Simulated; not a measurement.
# Layer-resolved density of states of In₂S₂ monolayer

The density of states of In₂S₂ monolayer, projected onto the atoms of each layer (PBE-D3(BJ), 42 × 42 k-points in the plane). Symbols along the top name the layers, the dashed line is the valence edge. The brightest or darkest 1 % of values share one colour.

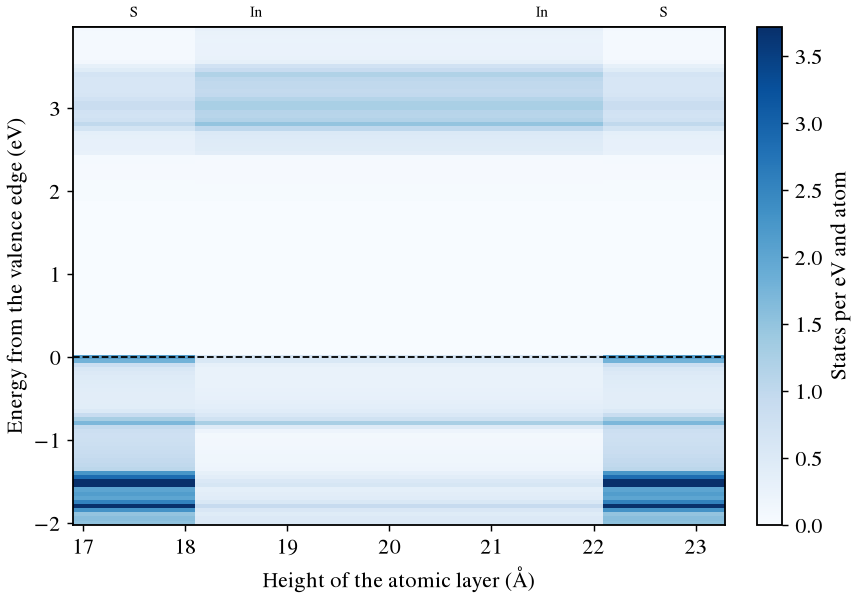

On this mesh of k-points the gap is 1.86 eV, and no layer has states in it. In the top 1 eV of the valence band the S layers at 17.5 and 22.7 Å have the most states per atom (0.77 per eV), in the lowest 1 eV of the conduction band the In layers at 18.7 and 21.5 Å (0.33). Spin–orbit coupling is left out. The sheet is a model: the run doesn't tell whether it can be made.

Values given without a source come from calculations.

Run time: 48 s on 4 threads of Intel Xeon Platinum 8559C (Emerald Rapids), shared host (SCF, bands and DOS, PBE-D3(BJ), InS, 4 atoms, k-mesh 42×42×1, cutoff 420 eV).
